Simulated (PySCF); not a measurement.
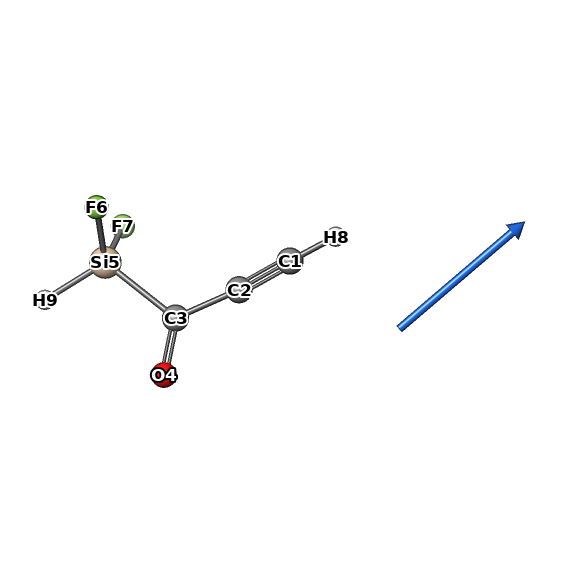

The arrow beside the molecule shows the direction of the dipole moment, from the negative to the positive end (its length means nothing). Computed geometry: PBE0-D3(BJ)/def2-SVP optimisation. No frequency run is at hand to confirm it as a minimum. Level of theory: WP04/pcSseg-2, gas phase (PySCF 2.14.0).

### How large is the dipole moment?

1.62 D; it points from the side of H9 to the side of H8 (the outermost atoms at the two ends).

The WP04/pcSseg-2 NMR shielding run behind this (9 atoms in its input) needed 43 s (wall time) on one thread of Arm Neoverse V1, with a peak memory of 1.2 GiB. The host was shared, so the time is rough.
